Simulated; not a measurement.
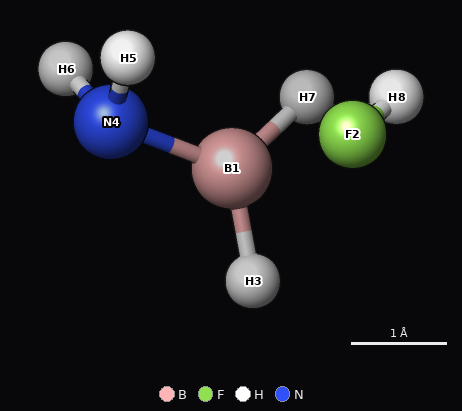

*The starting structure (ball-and-stick view, seen at a tilt; atoms are numbered from 1 in the order of the input).*

**BNH₅F: molecular dynamics (part 1 of 3)**

BNH₅F, computed with RKS r2SCAN-D4/def2-SVP.

It belongs to a series of runs on one base structure; here: dynamics from the highest image of the converged band. Figures and captions count atoms from 1; the log counts them from 0 in places.

The input:
```yaml
crystal:
  periodic: [false, false, false]
  atoms:
    - { symbol: B, position_ang: [-0.049416, 0.471611, -0.336587] }
    - { symbol: F, position_ang: [-0.22124, -0.114964, 1.685915] }
    - { symbol: H, position_ang: [1.094276, 0.108367, -0.501634] }
    - { symbol: "N", position_ang: [-1.169313, -0.267259, -0.925696] }
    - { symbol: H, position_ang: [-1.86431, -0.468604, -0.202727] }
    - { symbol: H, position_ang: [-1.673474, 0.342055, -1.575602] }
    - { symbol: H, position_ang: [-0.190427, 1.614932, 0.123806] }
    - { symbol: H, position_ang: [-0.173797, 0.820161, 1.736727] }
basis:
  gaussian: { orbitals: def2-SVP }
hamiltonian:
  xc: r2scan
  dispersion: d4
md:
  timestep: 0.5
  n_steps: 200
  ensemble: nve
  temperature: 300.0
  initial_velocities: maxwell_boltzmann
  seed: 5481
```

Command:
```bash
dft run input.yaml --threads 2 --pin off --max-ram 3072MiB --backend cpu --events-out ev --progress --plain --runs-dir out
```

Log:
```
Engine: dft, aarch64-unknown-linux-gnu
Functional definition: r2SCAN
  parameter k0 = 0.174
  parameter k1 = 0.065
  parameter a1 = 4.9479
  exchange = r2scan_x(k0 = k0, k1 = k1, a1 = a1)
  correlation = r2scan_c
764 factors; their error is unknown
mean field evaluation 1: about -4951.4741 eV, gradient 5.6e1 eV
mean field evaluation 2: about -4939.5406 eV, gradient 8.7e1 eV
mean field evaluation 4: about -4957.6729 eV, gradient 5.0e0 eV
mean field evaluation 8: about -4957.6864 eV, gradient 1.5e-1 eV
mean field -4957.68648080 eV, -182.1916177290 hartree, gradient 4.0e-5 eV, S^2 0.000000; 0 other end points of the search recorded, 0 dependent functions left out
the calculation of the forces begins
reference -4957.68648886 eV, -182.1916180251 hartree; 13, 13 occupied and 54, 54 virtual orbitals, 764 factors
md step     0: t =     0.00 fs  T =   300.0 K  F+E_penalty+E_count = -4957.70550962 eV  E_kin = 0.232668 eV  conserved = -4957.47284162 eV  (25 SCF iters)
these checks for a lower state are left out or cut short: starts, cluster_reference, orbital_swaps, neighbouring_geometries, increment
764 factors; their error is unknown
mean field evaluation 16: about -4957.7084 eV, gradient 1.1e0 eV
mean field -4957.68390633 eV, -182.1915231186 hartree, gradient 2.5e-5 eV, S^2 0.000000; 0 other end points of the search recorded, 0 dependent functions left out
the calculation of the forces begins
reference -4957.68391438 eV, -182.1915234147 hartree; 13, 13 occupied and 54, 54 virtual orbitals, 764 factors
md step     1: t =     0.50 fs  T =   296.7 K  F+E_penalty+E_count = -4957.70293504 eV  E_kin = 0.230146 eV  conserved = -4957.47278920 eV  (28 SCF iters)
[... from here on the SCF iterations and repeated set-up lines of each step are left out, up to the last step ...]
md step     2: t =     1.00 fs  T =   287.5 K  F+E_penalty+E_count = -4957.69568124 eV  E_kin = 0.223008 eV  conserved = -4957.47267321 eV  (27 SCF iters)
md step     3: t =     1.50 fs  T =   274.6 K  F+E_penalty+E_count = -4957.68551930 eV  E_kin = 0.212981 eV  conserved = -4957.47253805 eV  (28 SCF iters)
md step     4: t =     2.00 fs  T =   260.6 K  F+E_penalty+E_count = -4957.67454056 eV  E_kin = 0.202109 eV  conserved = -4957.47243126 eV  (28 SCF iters)
md step     5: t =     2.50 fs  T =   247.6 K  F+E_penalty+E_count = -4957.66441938 eV  E_kin = 0.192036 eV  conserved = -4957.47238360 eV  (28 SCF iters)
md step     6: t =     3.00 fs  T =   236.6 K  F+E_penalty+E_count = -4957.65593063 eV  E_kin = 0.183533 eV  conserved = -4957.47239789 eV  (28 SCF iters)
md step     7: t =     3.50 fs  T =   227.5 K  F+E_penalty+E_count = -4957.64889519 eV  E_kin = 0.176444 eV  conserved = -4957.47245159 eV  (28 SCF iters)
md step     8: t =     4.00 fs  T =   219.2 K  F+E_penalty+E_count = -4957.64251854 eV  E_kin = 0.170009 eV  conserved = -4957.47251001 eV  (27 SCF iters)
md step     9: t =     4.50 fs  T =   210.7 K  F+E_penalty+E_count = -4957.63592341 eV  E_kin = 0.163381 eV  conserved = -4957.47254218 eV  (28 SCF iters)
md step    10: t =     5.00 fs  T =   201.3 K  F+E_penalty+E_count = -4957.62863420 eV  E_kin = 0.156103 eV  conserved = -4957.47253148 eV  (28 SCF iters)
md step    11: t =     5.50 fs  T =   191.3 K  F+E_penalty+E_count = -4957.62083818 eV  E_kin = 0.148358 eV  conserved = -4957.47248012 eV  (28 SCF iters)
md step    12: t =     6.00 fs  T =   181.7 K  F+E_penalty+E_count = -4957.61334934 eV  E_kin = 0.140942 eV  conserved = -4957.47240783 eV  (29 SCF iters)
md step    13: t =     6.50 fs  T =   174.0 K  F+E_penalty+E_count = -4957.60729627 eV  E_kin = 0.134951 eV  conserved = -4957.47234528 eV  (29 SCF iters)
md step    14: t =     7.00 fs  T =   169.3 K  F+E_penalty+E_count = -4957.60364152 eV  E_kin = 0.131319 eV  conserved = -4957.47232260 eV  (29 SCF iters)
md step    15: t =     7.50 fs  T =   168.1 K  F+E_penalty+E_count = -4957.60271654 eV  E_kin = 0.130361 eV  conserved = -4957.47235552 eV  (29 SCF iters)
md step    16: t =     8.00 fs  T =   169.6 K  F+E_penalty+E_count = -4957.60398514 eV  E_kin = 0.131549 eV  conserved = -4957.47243614 eV  (29 SCF iters)
md step    17: t =     8.50 fs  T =   172.3 K  F+E_penalty+E_count = -4957.60617333 eV  E_kin = 0.133639 eV  conserved = -4957.47253423 eV  (26 SCF iters)
md step    18: t =     9.00 fs  T =   174.2 K  F+E_penalty+E_count = -4957.60773907 eV  E_kin = 0.135128 eV  conserved = -4957.47261070 eV  (29 SCF iters)
md step    19: t =     9.50 fs  T =   173.9 K  F+E_penalty+E_count = -4957.60747858 eV  E_kin = 0.134843 eV  conserved = -4957.47263539 eV  (29 SCF iters)
md step    20: t =    10.00 fs  T =   170.7 K  F+E_penalty+E_count = -4957.60499279 eV  E_kin = 0.132392 eV  conserved = -4957.47260124 eV  (29 SCF iters)
md step    21: t =    10.50 fs  T =   165.4 K  F+E_penalty+E_count = -4957.60079723 eV  E_kin = 0.128270 eV  conserved = -4957.47252743 eV  (29 SCF iters)
md step    22: t =    11.00 fs  T =   159.3 K  F+E_penalty+E_count = -4957.59602502 eV  E_kin = 0.123574 eV  conserved = -4957.47245064 eV  (29 SCF iters)
md step    23: t =    11.50 fs  T =   154.0 K  F+E_penalty+E_count = -4957.59186140 eV  E_kin = 0.119454 eV  conserved = -4957.47240739 eV  (29 SCF iters)
md step    24: t =    12.00 fs  T =   150.3 K  F+E_penalty+E_count = -4957.58898122 eV  E_kin = 0.116565 eV  conserved = -4957.47241617 eV  (29 SCF iters)
md step    25: t =    12.50 fs  T =   148.0 K  F+E_penalty+E_count = -4957.58726189 eV  E_kin = 0.114793 eV  conserved = -4957.47246902 eV  (30 SCF iters)
md step    26: t =    13.00 fs  T =   146.2 K  F+E_penalty+E_count = -4957.58590148 eV  E_kin = 0.113364 eV  conserved = -4957.47253702 eV  (30 SCF iters)
md step    27: t =    13.50 fs  T =   143.5 K  F+E_penalty+E_count = -4957.58386304 eV  E_kin = 0.111278 eV  conserved = -4957.47258487 eV  (30 SCF iters)
md step    28: t =    14.00 fs  T =   139.0 K  F+E_penalty+E_count = -4957.58042164 eV  E_kin = 0.107835 eV  conserved = -4957.47258628 eV  (30 SCF iters)
md step    29: t =    14.50 fs  T =   132.9 K  F+E_penalty+E_count = -4957.57557531 eV  E_kin = 0.103041 eV  conserved = -4957.47253383 eV  (30 SCF iters)
md step    30: t =    15.00 fs  T =   126.0 K  F+E_penalty+E_count = -4957.57016343 eV  E_kin = 0.097722 eV  conserved = -4957.47244119 eV  (30 SCF iters)
md step    31: t =    15.50 fs  T =   120.3 K  F+E_penalty+E_count = -4957.56564808 eV  E_kin = 0.093308 eV  conserved = -4957.47233995 eV  (30 SCF iters)
md step    32: t =    16.00 fs  T =   117.8 K  F+E_penalty+E_count = -4957.56361457 eV  E_kin = 0.091345 eV  conserved = -4957.47226985 eV  (30 SCF iters)
md step    33: t =    16.50 fs  T =   119.8 K  F+E_penalty+E_count = -4957.56515091 eV  E_kin = 0.092888 eV  conserved = -4957.47226324 eV  (29 SCF iters)
md step    34: t =    17.00 fs  T =   126.4 K  F+E_penalty+E_count = -4957.57035184 eV  E_kin = 0.098023 eV  conserved = -4957.47232879 eV  (29 SCF iters)
md step    35: t =    17.50 fs  T =   136.4 K  F+E_penalty+E_count = -4957.57819461 eV  E_kin = 0.105751 eV  conserved = -4957.47244406 eV  (26 SCF iters)
md step    36: t =    18.00 fs  T =   147.4 K  F+E_penalty+E_count = -4957.58689317 eV  E_kin = 0.114329 eV  conserved = -4957.47256375 eV  (29 SCF iters)
md step    37: t =    18.50 fs  T =   157.3 K  F+E_penalty+E_count = -4957.59459994 eV  E_kin = 0.121959 eV  conserved = -4957.47264079 eV  (29 SCF iters)
md step    38: t =    19.00 fs  T =   164.4 K  F+E_penalty+E_count = -4957.60013199 eV  E_kin = 0.127483 eV  conserved = -4957.47264867 eV  (29 SCF iters)
md step    39: t =    19.50 fs  T =   168.6 K  F+E_penalty+E_count = -4957.60337907 eV  E_kin = 0.130786 eV  conserved = -4957.47259340 eV  (28 SCF iters)
md step    40: t =    20.00 fs  T =   171.1 K  F+E_penalty+E_count = -4957.60521275 eV  E_kin = 0.132704 eV  conserved = -4957.47250856 eV  (28 SCF iters)
md step    41: t =    20.50 fs  T =   173.5 K  F+E_penalty+E_count = -4957.60696840 eV  E_kin = 0.134531 eV  conserved = -4957.47243730 eV  (28 SCF iters)
md step    42: t =    21.00 fs  T =   177.1 K  F+E_penalty+E_count = -4957.60977700 eV  E_kin = 0.137366 eV  conserved = -4957.47241087 eV  (28 SCF iters)
md step    43: t =    21.50 fs  T =   182.6 K  F+E_penalty+E_count = -4957.61407684 eV  E_kin = 0.141642 eV  conserved = -4957.47243486 eV  (28 SCF iters)
md step    44: t =    22.00 fs  T =   189.6 K  F+E_penalty+E_count = -4957.61951324 eV  E_kin = 0.147022 eV  conserved = -4957.47249113 eV  (27 SCF iters)
md step    45: t =    22.50 fs  T =   196.8 K  F+E_penalty+E_count = -4957.62520910 eV  E_kin = 0.152659 eV  conserved = -4957.47255037 eV  (28 SCF iters)
md step    46: t =    23.00 fs  T =   203.2 K  F+E_penalty+E_count = -4957.63021872 eV  E_kin = 0.157633 eV  conserved = -4957.47258620 eV  (28 SCF iters)
md step    47: t =    23.50 fs  T =   208.1 K  F+E_penalty+E_count = -4957.63394591 eV  E_kin = 0.161362 eV  conserved = -4957.47258397 eV  (28 SCF iters)
md step    48: t =    24.00 fs  T =   211.3 K  F+E_penalty+E_count = -4957.63638720 eV  E_kin = 0.163845 eV  conserved = -4957.47254227 eV  (27 SCF iters)
md step    49: t =    24.50 fs  T =   213.6 K  F+E_penalty+E_count = -4957.63816320 eV  E_kin = 0.165692 eV  conserved = -4957.47247151 eV  (28 SCF iters)
md step    50: t =    25.00 fs  T =   216.6 K  F+E_penalty+E_count = -4957.64035544 eV  E_kin = 0.167964 eV  conserved = -4957.47239158 eV  (27 SCF iters)
md step    51: t =    25.50 fs  T =   221.6 K  F+E_penalty+E_count = -4957.64419067 eV  E_kin = 0.171863 eV  conserved = -4957.47232735 eV  (28 SCF iters)
md step    52: t =    26.00 fs  T =   230.0 K  F+E_penalty+E_count = -4957.65064973 eV  E_kin = 0.178349 eV  conserved = -4957.47230046 eV  (27 SCF iters)
md step    53: t =    26.50 fs  T =   242.2 K  F+E_penalty+E_count = -4957.66013198 eV  E_kin = 0.187813 eV  conserved = -4957.47231938 eV  (28 SCF iters)
md step    54: t =    27.00 fs  T =   257.8 K  F+E_penalty+E_count = -4957.67232776 eV  E_kin = 0.199954 eV  conserved = -4957.47237352 eV  (26 SCF iters)
md step    55: t =    27.50 fs  T =   275.9 K  F+E_penalty+E_count = -4957.68638601 eV  E_kin = 0.213950 eV  conserved = -4957.47243630 eV  (27 SCF iters)
md step    56: t =    28.00 fs  T =   295.1 K  F+E_penalty+E_count = -4957.70132250 eV  E_kin = 0.228844 eV  conserved = -4957.47247819 eV  (28 SCF iters)
md step    57: t =    28.50 fs  T =   314.6 K  F+E_penalty+E_count = -4957.71647499 eV  E_kin = 0.243993 eV  conserved = -4957.47248153 eV  (28 SCF iters)
md step    58: t =    29.00 fs  T =   334.4 K  F+E_penalty+E_count = -4957.73177744 eV  E_kin = 0.259328 eV  conserved = -4957.47244960 eV  (28 SCF iters)
md step    59: t =    29.50 fs  T =   355.0 K  F+E_penalty+E_count = -4957.74771427 eV  E_kin = 0.275309 eV  conserved = -4957.47240536 eV  (28 SCF iters)
md step    60: t =    30.00 fs  T =   377.3 K  F+E_penalty+E_count = -4957.76498048 eV  E_kin = 0.292602 eV  conserved = -4957.47237834 eV  (27 SCF iters)
md step    61: t =    30.50 fs  T =   401.8 K  F+E_penalty+E_count = -4957.78403439 eV  E_kin = 0.311645 eV  conserved = -4957.47238962 eV  (27 SCF iters)
md step    62: t =    31.00 fs  T =   428.5 K  F+E_penalty+E_count = -4957.80478066 eV  E_kin = 0.332340 eV  conserved = -4957.47244077 eV  (27 SCF iters)
md step    63: t =    31.50 fs  T =   456.5 K  F+E_penalty+E_count = -4957.82654519 eV  E_kin = 0.354031 eV  conserved = -4957.47251454 eV  (27 SCF iters)
md step    64: t =    32.00 fs  T =   484.5 K  F+E_penalty+E_count = -4957.84833791 eV  E_kin = 0.375754 eV  conserved = -4957.47258401 eV  (27 SCF iters)
md step    65: t =    32.50 fs  T =   511.4 K  F+E_penalty+E_count = -4957.86926523 eV  E_kin = 0.396642 eV  conserved = -4957.47262366 eV  (28 SCF iters)
md step    66: t =    33.00 fs  T =   536.8 K  F+E_penalty+E_count = -4957.88892427 eV  E_kin = 0.416308 eV  conserved = -4957.47261633 eV  (28 SCF iters)
md step    67: t =    33.50 fs  T =   561.0 K  F+E_penalty+E_count = -4957.90765993 eV  E_kin = 0.435102 eV  conserved = -4957.47255775 eV  (28 SCF iters)
md step    68: t =    34.00 fs  T =   585.6 K  F+E_penalty+E_count = -4957.92661118 eV  E_kin = 0.454151 eV  conserved = -4957.47246010 eV  (28 SCF iters)
md step    69: t =    34.50 fs  T =   612.7 K  F+E_penalty+E_count = -4957.94750313 eV  E_kin = 0.475152 eV  conserved = -4957.47235072 eV  (28 SCF iters)
md step    70: t =    35.00 fs  T =   644.6 K  F+E_penalty+E_count = -4957.97220324 eV  E_kin = 0.499938 eV  conserved = -4957.47226549 eV  (27 SCF iters)
md step    71: t =    35.50 fs  T =   683.3 K  F+E_penalty+E_count = -4958.00214894 eV  E_kin = 0.529912 eV  conserved = -4957.47223669 eV  (28 SCF iters)
md step    72: t =    36.00 fs  T =   729.2 K  F+E_penalty+E_count = -4958.03784326 eV  E_kin = 0.565565 eV  conserved = -4957.47227805 eV  (29 SCF iters)
md step    73: t =    36.50 fs  T =   781.7 K  F+E_penalty+E_count = -4958.07865249 eV  E_kin = 0.606278 eV  conserved = -4957.47237457 eV  (26 SCF iters)
md step    74: t =    37.00 fs  T =   838.8 K  F+E_penalty+E_count = -4958.12305426 eV  E_kin = 0.650568 eV  conserved = -4957.47248612 eV  (29 SCF iters)
md step    75: t =    37.50 fs  T =   898.3 K  F+E_penalty+E_count = -4958.16926574 eV  E_kin = 0.696698 eV  conserved = -4957.47256811 eV  (29 SCF iters)
md step    76: t =    38.00 fs  T =   958.5 K  F+E_penalty+E_count = -4958.21594421 eV  E_kin = 0.743348 eV  conserved = -4957.47259626 eV  (29 SCF iters)
md step    77: t =    38.50 fs  T =  1018.6 K  F+E_penalty+E_count = -4958.26258499 eV  E_kin = 0.790003 eV  conserved = -4957.47258159 eV  (28 SCF iters)
md step    78: t =    39.00 fs  T =  1079.0 K  F+E_penalty+E_count = -4958.30939737 eV  E_kin = 0.836833 eV  conserved = -4957.47256477 eV  (28 SCF iters)
md step    79: t =    39.50 fs  T =  1140.0 K  F+E_penalty+E_count = -4958.35673006 eV  E_kin = 0.884135 eV  conserved = -4957.47259474 eV  (28 SCF iters)
md step    80: t =    40.00 fs  T =  1201.3 K  F+E_penalty+E_count = -4958.40436502 eV  E_kin = 0.931663 eV  conserved = -4957.47270165 eV  (28 SCF iters)
md step    81: t =    40.50 fs  T =  1261.3 K  F+E_penalty+E_count = -4958.45107661 eV  E_kin = 0.978196 eV  conserved = -4957.47288060 eV  (28 SCF iters, 3 dispersion substeps)
md step    82: t =    41.00 fs  T =  1317.2 K  F+E_penalty+E_count = -4958.49468978 eV  E_kin = 1.021594 eV  conserved = -4957.47309609 eV  (28 SCF iters, 3 dispersion substeps)
md step    83: t =    41.50 fs  T =  1365.8 K  F+E_penalty+E_count = -4958.53258042 eV  E_kin = 1.059281 eV  conserved = -4957.47329973 eV  (28 SCF iters, 3 dispersion substeps)
md step    84: t =    42.00 fs  T =  1404.0 K  F+E_penalty+E_count = -4958.56235467 eV  E_kin = 1.088903 eV  conserved = -4957.47345132 eV  (28 SCF iters, 3 dispersion substeps)
md step    85: t =    42.50 fs  T =  1429.8 K  F+E_penalty+E_count = -4958.58241171 eV  E_kin = 1.108881 eV  conserved = -4957.47353070 eV  (29 SCF iters, 3 dispersion substeps)
md step    86: t =    43.00 fs  T =  1442.4 K  F+E_penalty+E_count = -4958.59221380 eV  E_kin = 1.118675 eV  conserved = -4957.47353898 eV  (29 SCF iters, 3 dispersion substeps)
md step    87: t =    43.50 fs  T =  1442.5 K  F+E_penalty+E_count = -4958.59222914 eV  E_kin = 1.118733 eV  conserved = -4957.47349594 eV  (29 SCF iters, 3 dispersion substeps)
md step    88: t =    44.00 fs  T =  1431.4 K  F+E_penalty+E_count = -4958.58359568 eV  E_kin = 1.110164 eV  conserved = -4957.47343187 eV  (29 SCF iters, 3 dispersion substeps)
md step    89: t =    44.50 fs  T =  1410.9 K  F+E_penalty+E_count = -4958.56762708 eV  E_kin = 1.094249 eV  conserved = -4957.47337758 eV  (29 SCF iters, 3 dispersion substeps)
md step    90: t =    45.00 fs  T =  1382.2 K  F+E_penalty+E_count = -4958.54533689 eV  E_kin = 1.071988 eV  conserved = -4957.47334909 eV  (29 SCF iters, 3 dispersion substeps)
md step    91: t =    45.50 fs  T =  1345.9 K  F+E_penalty+E_count = -4958.51719176 eV  E_kin = 1.043852 eV  conserved = -4957.47333966 eV  (29 SCF iters, 3 dispersion substeps)
md step    92: t =    46.00 fs  T =  1302.1 K  F+E_penalty+E_count = -4958.48321283 eV  E_kin = 1.009889 eV  conserved = -4957.47332382 eV  (26 SCF iters, 3 dispersion substeps)
md step    93: t =    46.50 fs  T =  1250.8 K  F+E_penalty+E_count = -4958.44337715 eV  E_kin = 0.970109 eV  conserved = -4957.47326849 eV  (27 SCF iters, 3 dispersion substeps)
md step    94: t =    47.00 fs  T =  1192.7 K  F+E_penalty+E_count = -4958.39814393 eV  E_kin = 0.924995 eV  conserved = -4957.47314892 eV  (27 SCF iters, 3 dispersion substeps)
md step    95: t =    47.50 fs  T =  1129.4 K  F+E_penalty+E_count = -4958.34886811 eV  E_kin = 0.875907 eV  conserved = -4957.47296085 eV  (27 SCF iters, 3 dispersion substeps)
md step    96: t =    48.00 fs  T =  1064.0 K  F+E_penalty+E_count = -4958.29790784 eV  E_kin = 0.825181 eV  conserved = -4957.47272678 eV  (27 SCF iters, 3 dispersion substeps)
md step    97: t =    48.50 fs  T =  1000.4 K  F+E_penalty+E_count = -4958.24833337 eV  E_kin = 0.775842 eV  conserved = -4957.47249138 eV  (27 SCF iters, 3 dispersion substeps)
md step    98: t =    49.00 fs  T =   942.5 K  F+E_penalty+E_count = -4958.20329918 eV  E_kin = 0.730993 eV  conserved = -4957.47230616 eV  (26 SCF iters, 3 dispersion substeps)
md step    99: t =    49.50 fs  T =   893.7 K  F+E_penalty+E_count = -4958.16531321 eV  E_kin = 0.693107 eV  conserved = -4957.47220614 eV  (27 SCF iters, 3 dispersion substeps)
md step   100: t =    50.00 fs  T =   855.6 K  F+E_penalty+E_count = -4958.13573057 eV  E_kin = 0.663537 eV  conserved = -4957.47219402 eV  (28 SCF iters, 3 dispersion substeps)
md step   101: t =    50.50 fs  T =   828.4 K  F+E_penalty+E_count = -4958.11471144 eV  E_kin = 0.642472 eV  conserved = -4957.47223916 eV  (28 SCF iters, 3 dispersion substeps)
md step   102: t =    51.00 fs  T =   811.5 K  F+E_penalty+E_count = -4958.10165281 eV  E_kin = 0.629357 eV  conserved = -4957.47229548 eV  (28 SCF iters, 3 dispersion substeps)
md step   103: t =    51.50 fs  T =   803.9 K  F+E_penalty+E_count = -4958.09583696 eV  E_kin = 0.623510 eV  conserved = -4957.47232735 eV  (28 SCF iters, 3 dispersion substeps)
md step   104: t =    52.00 fs  T =   805.3 K  F+E_penalty+E_count = -4958.09692327 eV  E_kin = 0.624596 eV  conserved = -4957.47232735 eV  (28 SCF iters, 3 dispersion substeps)
md step   105: t =    52.50 fs  T =   815.8 K  F+E_penalty+E_count = -4958.10502207 eV  E_kin = 0.632704 eV  conserved = -4957.47231775 eV  (28 SCF iters, 3 dispersion substeps)
md step   106: t =    53.00 fs  T =   835.5 K  F+E_penalty+E_count = -4958.12032556 eV  E_kin = 0.647988 eV  conserved = -4957.47233746 eV  (28 SCF iters, 3 dispersion substeps)
md step   107: t =    53.50 fs  T =   864.0 K  F+E_penalty+E_count = -4958.14250623 eV  E_kin = 0.670087 eV  conserved = -4957.47241897 eV  (28 SCF iters, 3 dispersion substeps)
md step   108: t =    54.00 fs  T =   899.6 K  F+E_penalty+E_count = -4958.17023671 eV  E_kin = 0.697668 eV  conserved = -4957.47256834 eV  (28 SCF iters, 3 dispersion substeps)
md step   109: t =    54.50 fs  T =   939.1 K  F+E_penalty+E_count = -4958.20111678 eV  E_kin = 0.728354 eV  conserved = -4957.47276233 eV  (28 SCF iters, 3 dispersion substeps)
```

Cost: the r2SCAN-D4/def2-SVP dynamics run behind this (8 atoms in its input) took 3.2 min of wall time on 2 threads of Arm Neoverse V2, with a peak memory of 0.12 GiB. The host was shared, and the program was a development build.
